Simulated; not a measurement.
# Se on Mg(0001): the work function

The potential energy of an electron, averaged over planes parallel to the surface, for a clean slab of Mg(0001) and one with Se on its upper face (PBE). Zero is each slab's Fermi level.

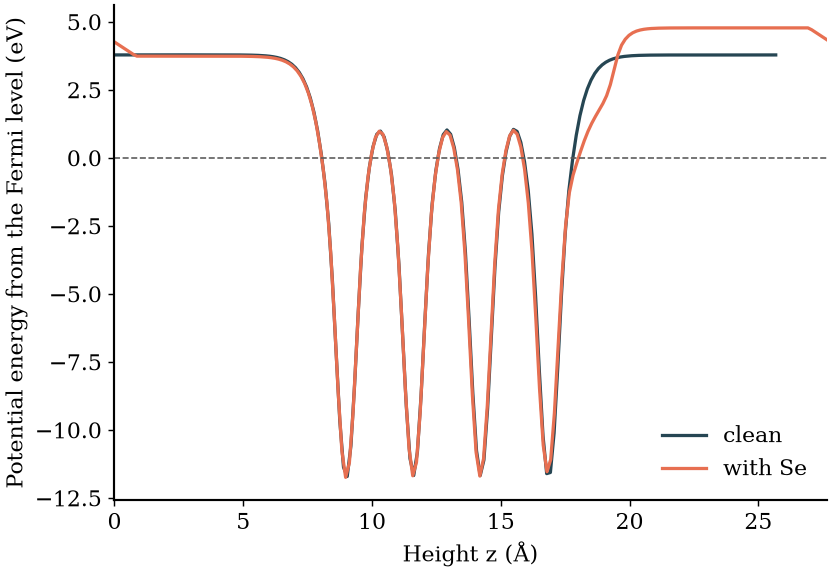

There is one Se atom to 35.7 Å² of surface. Se raises the work function of the covered face from 3.79 to 4.78 eV; the bare lower face of the same slab stays at 3.75 eV. A rise means that the layer carries a dipole with its negative end outwards, of 0.20 e Å for each adsorbate. The slopes at the cell's edges are the counter-step of the dipole correction.

Values given without a source come from calculations.

Wall times of the underlying runs (PBE, cutoff 420 eV), all on 4 threads of Intel Xeon 6975P-C (Granite Rapids), shared host:

| run | formula | atoms | k-mesh | wall time |
| --- | --- | --- | --- | --- |
| relaxation of atoms | Mg | 4 | 12×12×1 | 2.3 s |
| relaxation of atoms and DOS | Mg16Se | 17 | 6×6×1 | 46 s |
